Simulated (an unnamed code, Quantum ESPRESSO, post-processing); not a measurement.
# Gate doping of 1T-NiTe2, 1 layer, part 4 of 7

Aim: where the induced charge goes and how the bands change when 1T-NiTe2, 1 layer is doped by a gate.

Quantum ESPRESSO 7.5; plane-wave DFT, PBE, GBRV ultrasoft pseudopotentials; geometry by the unnamed code with PAW datasets.

So far. Step 3 (SCF with pw.x: neutral sheet, no gate): The run needed 23 iterations to bring the estimated error under 1e-07 Ry. Step 6 (Band structure: neutral sheet, no gate): By band count these two levels touch or overlap: there is no gap, and they are no band edges.

## 7. Ground state: charge 0.0247 e against a gate

gate = .true. adds a charged plate at zgate that balances tot_charge; a barrier (block_1 to block_2, block_height) keeps the electrons off it, and dipfield leaves the far side free of field. Negative tot_charge adds electrons. The total energies that the log prints beside a gate are not used here.

g1.in

```
&control
  prefix = 'g1'
  outdir = './out'
  pseudo_dir = './pseudo'
  calculation = 'scf'
  tprnfor = .true.
  tefield = .true.
  dipfield = .true.
  gate = .true.
/
&system
  ibrav = 0
  nat = 3
  ntyp = 2
  ecutwfc = 40
  ecutrho = 200
  occupations = 'smearing'
  smearing = 'fd'
  degauss = 0.004
  edir = 3
  emaxpos = 0.224696
  eopreg = 0.01
  eamp = 0.0
  zgate = 0.236696
  block = .true.
  block_1 = 0.155077
  block_2 = 0.318316
  block_height = 2.0
  tot_charge = 0.0247
  nbnd = 21
/
&electrons
  conv_thr = 1e-07
  mixing_beta = 0.4
  electron_maxstep = 120
  mixing_mode = 'local-TF'
  startingpot = 'file'
/
ATOMIC_SPECIES
  Te  127.6000  te_pbe_v1.uspp.F.UPF
  Ni  58.6934  ni_pbe_v1.4.uspp.F.UPF
CELL_PARAMETERS angstrom
  3.78741583233186 0.00000000000000 0.00000000000000
  -1.89370791616593 3.27999832549477 0.00000000000000
  0.00000000000000 0.00000000000000 24.50396166100000
ATOMIC_POSITIONS crystal
  Te  0.666666666667 0.333333333333 0.444446763712
  Ni  -0.000000000000 0.000000000000 0.499999998952
  Te  0.333333333333 0.666666666667 0.555553237336
K_POINTS automatic
  12 12 1 0 0 0
```

Started as:

```
> cp -r out/g0.save out/g1.save
> OMP_NUM_THREADS=1 mpirun -n 4 pw.x -nk 4 -in g1.in > g1.out
```

The log of the run:

```text
[banner, memory and clock lines left out]
Program PWSCF v.7.5 starts
[citation notice left out]

[...]
Message from routine setup:
[...]
bravais-lattice index     =            0
     lattice parameter (alat)  =       7.1572  a.u.
     unit-cell volume          =    2054.2321 (a.u.)^3
     number of atoms/cell      =            3
     number of atomic types    =            2
     number of electrons       =        29.98
     number of Kohn-Sham states=           21
     kinetic-energy cutoff     =      40.0000  Ry
     charge density cutoff     =     200.0000  Ry
     scf convergence threshold =      1.0E-07
     mixing beta               =       0.4000
     number of iterations used =            8  local-TF  mixing
     Exchange-correlation=  SLA  PW   PBX  PBC
                           (   1   4   3   4   0   0   0)

[...]
PseudoPot. # 1 for Te read from file:
     ./pseudo/te_pbe_v1.uspp.F.UPF
     Pseudo is Ultrasoft + core correction, Zval =  6.0
     Generated by new atomic code, or converted to UPF format
     Using radial grid of  891 points,  5 beta functions with:
                l(1) =   0
                l(2) =   0
                l(3) =   1
                l(4) =   1
                l(5) =   2
     Q(r) pseudized with  6 coefficients,  rinner =    1.800   1.800   1.800
                                                       1.800   1.800

     PseudoPot. # 2 for Ni read from file:
     ./pseudo/ni_pbe_v1.4.uspp.F.UPF
     Pseudo is Ultrasoft + core correction, Zval = 18.0
     Generated by new atomic code, or converted to UPF format
     Using radial grid of  865 points,  6 beta functions with:
                l(1) =   0
                l(2) =   0
                l(3) =   1
                l(4) =   1
                l(5) =   2
                l(6) =   2
     Q(r) pseudized with 10 coefficients,  rinner =    0.980   0.980   0.980
                                                       0.980   0.980

     atomic species   valence    mass     pseudopotential
     Te                6.00   127.60000     Te( 1.00)
     Ni               18.00    58.69340     Ni( 1.00)

      6 Sym. Ops. (no inversion) found

                                    s                        frac. trans.

      isym =  1     identity

 cryst.   s( 1) = (     1          0          0      )
                  (     0          1          0      )
                  (     0          0          1      )

 cart.    s( 1) = (  1.0000000  0.0000000  0.0000000 )
                  (  0.0000000  1.0000000  0.0000000 )
                  (  0.0000000  0.0000000  1.0000000 )

      isym =  2     120 deg rotation - cryst. axis [0,0,1]

 cryst.   s( 2) = (     0          1          0      )
                  (    -1         -1          0      )
                  (     0          0          1      )

 cart.    s( 2) = ( -0.5000000 -0.8660254  0.0000000 )
                  (  0.8660254 -0.5000000  0.0000000 )
                  (  0.0000000  0.0000000  1.0000000 )

      isym =  3     120 deg rotation - cryst. axis [0,0,-1]

 cryst.   s( 3) = (    -1         -1          0      )
                  (     1          0          0      )
                  (     0          0          1      )

 cart.    s( 3) = ( -0.5000000  0.8660254  0.0000000 )
                  ( -0.8660254 -0.5000000  0.0000000 )
                  (  0.0000000  0.0000000  1.0000000 )

      isym =  4     inv. 180 deg rotation - cart. axis [1,0,0]

 cryst.   s( 4) = (    -1          0          0      )
                  (     1          1          0      )
                  (     0          0          1      )

 cart.    s( 4) = ( -1.0000000  0.0000000  0.0000000 )
                  (  0.0000000  1.0000000  0.0000000 )
                  (  0.0000000  0.0000000  1.0000000 )

      isym =  5     inv. 180 deg rotation - cryst. axis [0,1,0]

 cryst.   s( 5) = (     1          1          0      )
                  (     0         -1          0      )
                  (     0          0          1      )

 cart.    s( 5) = (  0.5000000  0.8660254  0.0000000 )
                  (  0.8660254 -0.5000000  0.0000000 )
                  (  0.0000000  0.0000000  1.0000000 )

      isym =  6     inv. 180 deg rotation - cryst. axis [1,1,0]

 cryst.   s( 6) = (     0         -1          0      )
                  (    -1          0          0      )
                  (     0          0          1      )

 cart.    s( 6) = (  0.5000000 -0.8660254  0.0000000 )
                  ( -0.8660254 -0.5000000  0.0000000 )
                  (  0.0000000  0.0000000  1.0000000 )

[...]
number of k points=    19  Fermi-Dirac smearing, width (Ry)=  0.0040
[...]
Dense  grid:    98003 G-vectors     FFT dimensions: (  36,  36, 216)

     Smooth grid:    70273 G-vectors     FFT dimensions: (  30,  30, 192)

     Adding charged plate to compensate the charge of the system - add_gatefield
     see PRB 89, 245406 (2014), works only for 2D systems perpendicular to z
                                i.e. 3rd lattice vector is (0,0,c)

        prefactor of the potential in [Ha a.u.]:     0.003498
               position of the gate within cell:     0.23670
         ion-gate + gate-gate contribution to the total energy:     1.874697
                         gate-gate contribution:     0.000667

        Adding potential to prevent charge spilling into region of the gate
[...]
total energy              =    -394.66891251 Ry
     estimated scf accuracy    <       0.00036498 Ry

     iteration #  6     ecut=    40.00 Ry     beta= 0.40
[...]
[...]
------------------
[...]
negative rho (up, down):  4.618E-04 0.000E+00

[...]
Dipole                0.0690 Ry au,          0.1755 Debye
[...]
total energy              =    -394.66894961 Ry
     estimated scf accuracy    <       0.00020543 Ry

[...]
iteration # 12     ecut=    40.00 Ry     beta= 0.40
[...]
[...]
------------------
[...]
negative rho (up, down):  1.468E-03 0.000E+00

[...]
Dipole                0.1522 Ry au,          0.3868 Debye
[...]
total energy              =    -394.66892704 Ry
     estimated scf accuracy    <       0.00000114 Ry

     iteration # 13     ecut=    40.00 Ry     beta= 0.40
[...]
[...]
------------------
[...]
negative rho (up, down):  1.457E-03 0.000E+00

[...]
Dipole                0.1516 Ry au,          0.3854 Debye
[...]
total energy              =    -394.66892713 Ry
     estimated scf accuracy    <       0.00000030 Ry

     iteration # 14     ecut=    40.00 Ry     beta= 0.40
[...]
[...]
------------------
[...]
negative rho (up, down):  1.446E-03 0.000E+00

[...]
Dipole                0.1524 Ry au,          0.3874 Debye
[...]
total energy              =    -394.66892719 Ry
     estimated scf accuracy    <       0.00000013 Ry

     iteration # 15     ecut=    40.00 Ry     beta= 0.40
[...]
[...]
------------------
[...]
negative rho (up, down):  1.436E-03 0.000E+00

[...]
Dipole                0.1519 Ry au,          0.3861 Debye
[...]
End of self-consistent calculation

          k = 0.0000 0.0000 0.0000 (  8739 PWs)   bands (ev):

  -105.2229 -65.6249 -65.6249 -65.6229 -14.7318 -12.7678  -6.2233  -5.0106
    -5.0106  -3.7942  -3.7942  -3.1711  -2.1534  -1.0284  -1.0284   0.1430
     0.1430   2.3774   2.8799   3.1215   3.6945

     occupation numbers
     1.0000   1.0000   1.0000   1.0000   1.0000   1.0000   1.0000   1.0000
     1.0000   1.0000   1.0000   1.0000   1.0000   0.0007   0.0007   0.0000
     0.0000   0.0000   0.0000   0.0000   0.0000

          k = 0.0000 0.0962 0.0000 (  8779 PWs)   bands (ev):

  -105.2229 -65.6251 -65.6250 -65.6228 -14.6521 -12.7243  -6.1525  -5.1210
    -4.9911  -3.8482  -3.8232  -3.2227  -2.0476  -1.5440  -1.2256  -0.2832
     0.1354   2.4893   2.9985   3.5526   3.8309

     occupation numbers
     1.0000   1.0000   1.0000   1.0000   1.0000   1.0000   1.0000   1.0000
     1.0000   1.0000   1.0000   1.0000   1.0000   0.8988   0.0249   0.0000
     0.0000   0.0000   0.0000   0.0000   0.0000

[...]
the Fermi energy is    -1.4252 ev

!    total energy              =    -394.66892721 Ry
     estimated scf accuracy    <       0.00000002 Ry
     smearing contrib. (-TS)   =      -0.00089957 Ry
     internal energy E=F+TS    =    -394.66802764 Ry

     The total energy is F=E-TS. E is the sum of the following terms:
     one-electron contribution =   -1752.20829083 Ry
     hartree contribution      =     876.53856415 Ry
     xc contribution           =     -64.42542175 Ry
     ewald contribution        =     543.55228274 Ry
     electric field correction =       0.00014119 Ry
     gate field correction     =       1.87469686 Ry

     convergence has been achieved in  15 iterations

     negative rho (up, down):  1.436E-03 0.000E+00

     Forces acting on atoms (cartesian axes, Ry/au):

     atom    1 type  1   force =     0.00000000    0.00000000   -0.00476741
     atom    2 type  2   force =    -0.00000000   -0.00000000   -0.00035476
     atom    3 type  1   force =     0.00000000    0.00000000    0.00512218
     The non-local contrib.  to forces
     atom    1 type  1   force =     0.00000000   -0.00000000   -0.17260293
     atom    2 type  2   force =     0.00000000    0.00000000   -0.00041999
     atom    3 type  1   force =     0.00000000   -0.00000000    0.16311702
     The ionic contribution  to forces
     atom    1 type  1   force =    -0.00000000    0.00000000  -29.60020619
     atom    2 type  2   force =    -0.00000000    0.00000000   -0.00000048
     atom    3 type  1   force =     0.00000000   -0.00000000   29.60020667
     The local contribution  to forces
     atom    1 type  1   force =    -0.00000000    0.00000000   29.83363264
     atom    2 type  2   force =    -0.00000000    0.00000000    0.09426688
     atom    3 type  1   force =     0.00000000   -0.00000000  -29.75927607
     The core correction contribution to forces
     atom    1 type  1   force =     0.00000000   -0.00000000   -0.02928594
     atom    2 type  2   force =     0.00000000   -0.00000000    0.00007873
     atom    3 type  1   force =    -0.00000000    0.00000000    0.02791676
     The Hubbard contrib.    to forces
     atom    1 type  1   force =     0.00000000    0.00000000    0.00000000
     atom    2 type  2   force =     0.00000000    0.00000000    0.00000000
     atom    3 type  1   force =     0.00000000    0.00000000    0.00000000
     The SCF correction term to forces
     atom    1 type  1   force =    -0.00000000    0.00000000   -0.00022796
     atom    2 type  2   force =     0.00000000    0.00000001   -0.00081645
     atom    3 type  1   force =    -0.00000000   -0.00000000   -0.00009371

     Gate contribution to forces:
     atom    1 type  1   force =    -0.00000000    0.00000000   -0.02453732
     atom    2 type  2   force =    -0.00000000    0.00000000   -0.05961917
     atom    3 type  1   force =    -0.00000000    0.00000000   -0.01520879

     Total force =     0.007006     Total SCF correction =     0.000853
     SCF correction compared to forces is large: reduce conv_thr to get better values

[...]
```

This step gave:

- Fermi energy: -1.425 eV

The run needed 15 iterations to bring the estimated error under 1e-07 Ry.

## 8. Density by pp.x

g1.rho.in

```
&inputpp
  prefix = 'g1'
  outdir = './out'
  filplot = 'g1.rho.dat'
  plot_num = 0
/
```

Started as:

```
> OMP_NUM_THREADS=1 mpirun -n 4 pp.x -in g1.rho.in > g1.rho.out
```

Read from the output:

* electrons by integration: 29.98 e

The density integrates to 29.975 electrons, as the 29.98 of the input ask.

## 9. Potential by pp.x

The potential should show the barrier, the kink at the plate, the step of the dipole correction and a flat far side.

g1.pot.in

```
&inputpp
  prefix = 'g1'
  outdir = './out'
  filplot = 'g1.pot.dat'
  plot_num = 11
/
```

Started as:

```
> OMP_NUM_THREADS=1 mpirun -n 4 pp.x -in g1.pot.in > g1.pot.out
```

The log of the run:

```text
[banner, memory and clock lines left out]
Program POST-PROC v.7.5 starts
[citation notice left out]

[...]
./out/g1.save/

[...]
negative rho (up, down):  1.436E-03 0.000E+00

     Adding external electric field

     Computed dipole along edir(3) :
        Dipole                0.1519 Ry au,          0.3861 Debye
        Dipole field          0.0009 Ry au,

        Potential amp.       -0.0852 Ry
        Total length         45.8427 bohr

     Calling punch_plot, plot_num =  11

     Adding external electric field

     Computed dipole along edir(3) :
        Dipole                0.1519 Ry au,          0.3861 Debye
        Dipole field          0.0009 Ry au,

        Potential amp.       -0.0852 Ry
        Total length         45.8427 bohr

     Writing data to file  g1.pot.dat
     Message from routine chdens:
     namelist plot not found or invalid, exiting
```

Electrostatic potential energy of an electron, with the sawtooth; zero at the Fermi level. Potential energy, planar mean against z:

```tsv
z (Å)	potential energy, planar mean (eV)
0	4.50
1	4.50
2	4.50
3	4.50
4	25.6
5	31.7
6	32.8
7	32.4
8	4.87
9	4.28
10	0.999
11	18.2
12	-9.19
13	3.18
14	12.6
15	3.17
16	4.40
17	4.49
18	4.50
19	4.50
20	4.50
21	4.50
22	4.50
23	4.50
24	4.50
```

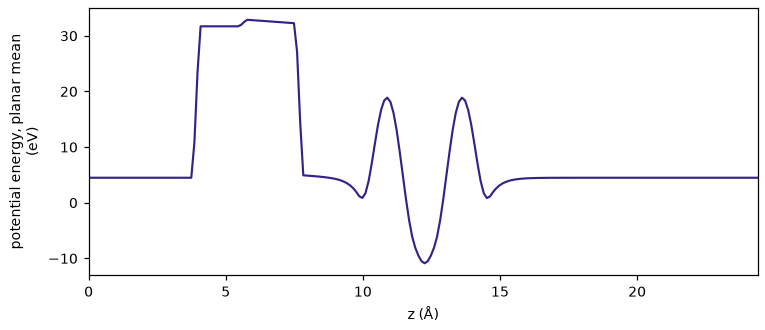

Potential energy, planar mean against z.

## 10. Induced charge

Planar mean against z:

```tsv
z (Å)	planar mean (e/Å³)
4	-6.5e-8
6	-6.7e-6
8	-3.9e-4
10	-5.6e-4
12	6.2e-5
14	-4.3e-5
16	7.1e-6
18	3.0e-7
20	8.4e-9
```

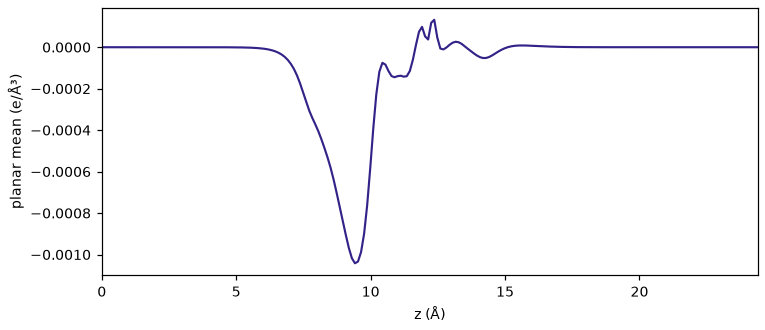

Planar mean, plotted against z.

Table of running integral, electrons below z by z:

```tsv
z (Å)	running integral, electrons below z (e/Å²)
4	-3.2e-8
6	-3.3e-6
8	-2.8e-4
10	-0.00180
12	-0.00200
14	-0.00197
16	-0.00199
18	-0.00199
20	-0.00199
22	-0.00199
24	-0.00199
```

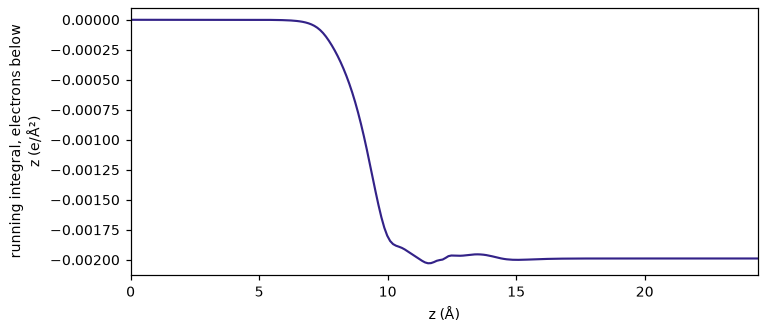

Running integral, electrons below z against z.

## 11. Self-consistent run: charge 0.0742 e against a gate

g2.in, as its differences from the input of step 7:

```diff
@@ -1,3 +1,3 @@
 &control
-  prefix = 'g1'
+  prefix = 'g2'
   outdir = './out'
@@ -28,3 +28,3 @@
   block_height = 2.0
-  tot_charge = 0.0247
+  tot_charge = 0.0742
   nbnd = 21
```

Started as:

```
> cp -r out/g1.save out/g2.save
> OMP_NUM_THREADS=1 mpirun -n 4 pw.x -nk 4 -in g2.in > g2.out
```

The log of the run:

```text
[banner, memory and clock lines left out]
Program PWSCF v.7.5 starts
[...]
Message from routine setup:
[...]
number of electrons       =        29.93
     number of Kohn-Sham states=           21
     kinetic-energy cutoff     =      40.0000  Ry
     charge density cutoff     =     200.0000  Ry
[...]
number of k points=    19  Fermi-Dirac smearing, width (Ry)=  0.0040
[...]
Dense  grid:    98003 G-vectors     FFT dimensions: (  36,  36, 216)
[...]
The initial density is read from file :
[...]
negative rho (up, down):  1.434E-03 0.000E+00
[...]
Starting wfcs are   21 randomized atomic wfcs
[...]
negative rho (up, down):  1.098E-03 0.000E+00
[...]
estimated scf accuracy    <       0.41098705 Ry
[...]
negative rho (up, down):  1.729E-03 0.000E+00
[...]
estimated scf accuracy    <       0.10129906 Ry
[...]
negative rho (up, down):  2.550E-03 0.000E+00
[...]
estimated scf accuracy    <       0.04028577 Ry
[...]
negative rho (up, down):  2.422E-03 0.000E+00
[...]
estimated scf accuracy    <       0.00290663 Ry
[...]
negative rho (up, down):  1.906E-03 0.000E+00
[...]
estimated scf accuracy    <       0.00128221 Ry
[...]
negative rho (up, down):  1.044E-03 0.000E+00
[...]
estimated scf accuracy    <       0.00038926 Ry
[...]
negative rho (up, down):  4.307E-04 0.000E+00
[...]
estimated scf accuracy    <       0.00027640 Ry
[...]
negative rho (up, down):  7.083E-04 0.000E+00
[...]
estimated scf accuracy    <       0.00020918 Ry
[...]
negative rho (up, down):  7.573E-04 0.000E+00
[...]
estimated scf accuracy    <       0.00014180 Ry
[...]
negative rho (up, down):  1.280E-03 0.000E+00
[...]
estimated scf accuracy    <       0.00008851 Ry
[...]
negative rho (up, down):  1.455E-03 0.000E+00
[...]
estimated scf accuracy    <       0.00001845 Ry
[...]
negative rho (up, down):  1.507E-03 0.000E+00
[...]
estimated scf accuracy    <       0.00000341 Ry
[...]
negative rho (up, down):  1.477E-03 0.000E+00
[...]
estimated scf accuracy    <       0.00000084 Ry
[...]
negative rho (up, down):  1.452E-03 0.000E+00
[...]
Total length         45.8427 bohr
[...]
estimated scf accuracy    <       0.00000050 Ry
[...]
negative rho (up, down):  1.446E-03 0.000E+00
[...]
Computed dipole along edir(3) :
[...]
Dipole                0.5130 Ry au,          1.3039 Debye
        Dipole field          0.0031 Ry au,
        Potential amp.       -0.2877 Ry
        Total length         45.8427 bohr
[...]
the Fermi energy is    -1.6866 ev
!    total energy              =    -391.39144821 Ry
     estimated scf accuracy    <       0.00000004 Ry
     smearing contrib. (-TS)   =      -0.00077480 Ry
     internal energy E=F+TS    =    -391.39067341 Ry
[...]
one-electron contribution =   -1751.30602178 Ry
     hartree contribution      =     875.12097009 Ry
     xc contribution           =     -64.39922424 Ry
     ewald contribution        =     543.55228274 Ry
     electric field correction =       0.00160983 Ry
     gate field correction     =       5.63970995 Ry
     convergence has been achieved in  15 iterations
     negative rho (up, down):  1.446E-03 0.000E+00
[...]
Total force =     0.006787     Total SCF correction =     0.000503
[...]
```

Numbers from this step:

```
Fermi energy : -1.687 eV
```

## 12. Valence density

g2.rho.in

```
&inputpp
  prefix = 'g2'
  outdir = './out'
  filplot = 'g2.rho.dat'
  plot_num = 0
/
```

Started as:

```
> OMP_NUM_THREADS=1 mpirun -n 4 pp.x -in g2.rho.in > g2.rho.out
```

This step gave:

| Quantity | Value |
| --- | --- |
| electrons by integration | 29.93 e |

(Continued in part 5 of 7.)

[Logs are printed without paths, hosts, clocks, repeated set-up lines and the standing remarks that a program may print on its own settings, such as how far it seeks lower states.]

[Hosts, paths, dates, database ids (printed as entryN), source tags and the programs' standing remarks are cut or masked in the printed files.]

[Maps of the electrostatic potential energy from the unnamed code leave out the sawtooth potential of an applied field or a dipole correction, so their vacuum need not be flat; planar profiles and work functions include it.]
